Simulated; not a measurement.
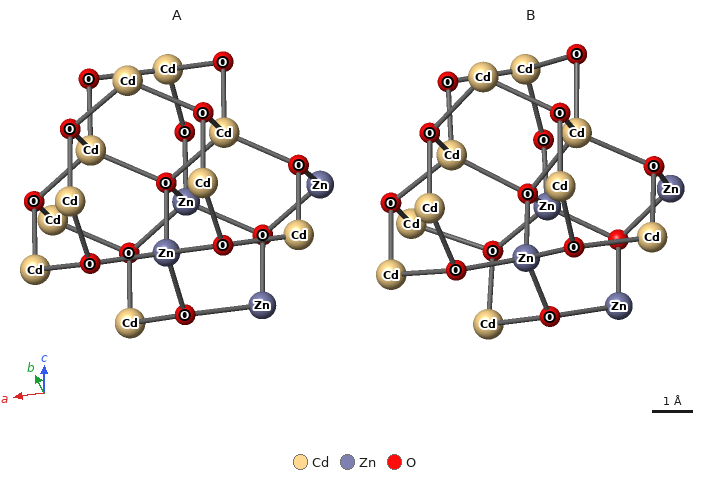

Two geometries of solid Cd66Zn30O96 (a generated structure, set up in P1), drawn at one scale. One is the start of a relaxation, the other its converged end. The picture is a ball-and-stick view of the atoms within 4.2 Å of the atom that moves most (axes of the cell of the calculation), seen from a free direction.

Method: DFT, PBEsol, PAW, plane waves. Settings: plane-wave cutoff 420 eV; k-point mesh 1 × 1 × 1; mesh shifted by (0.5, 0.5, 0.5); no spin polarisation; cell relaxed at fixed alpha, beta, gamma; force threshold 0.03 eV/Å; at most 80 steps.

Question: Which one is relaxed?

Answer: Structure B is the relaxed one. Over 5 geometry steps the energy falls by 93.1 meV per atom. Largest force component: 2.2 eV/Å at the start, 0.0071 eV/Å at the end. The pressure goes from 2.56 to 0.00 GPa. The largest moves relative to the cell, 0.34 Å, are those of O atoms. By element the largest moves are O 0.34 Å, Cd 0.25 Å, Zn 0.23 Å. Cell: a 14.005 → 13.924 Å (−0.6 %), b 18.193 → 18.139 Å (−0.3 %), c 11.044 → 11.078 Å (+0.3 %). Volume −0.6 %. Some distances before and after: O–Zn 2.142 → 1.968 Å, O–Zn 2.123 → 1.956 Å, O–Zn 2.130 → 1.982 Å, O–Zn 2.139 → 2.008 Å. Bond angles that change, for instance: Cd–O–Cd 112.1° → 98.7°, O–Cd–O 111.5° → 99.5°, O–Cd–O 106.6° → 117.8°. The space group stays P1 (No. 1).

Run time: the run behind this (192 atoms in its input) needed 23 s (wall time) on one NVIDIA GB300 GPU, with 8 threads of Arm Neoverse V2. Launch command: `dft run in.yaml --threads 8 --pin off --max-ram 118750MiB --runs-dir r --events-out ev --progress --plain --backend cuda --devices 0,`. The host was shared, and the program was a development build.
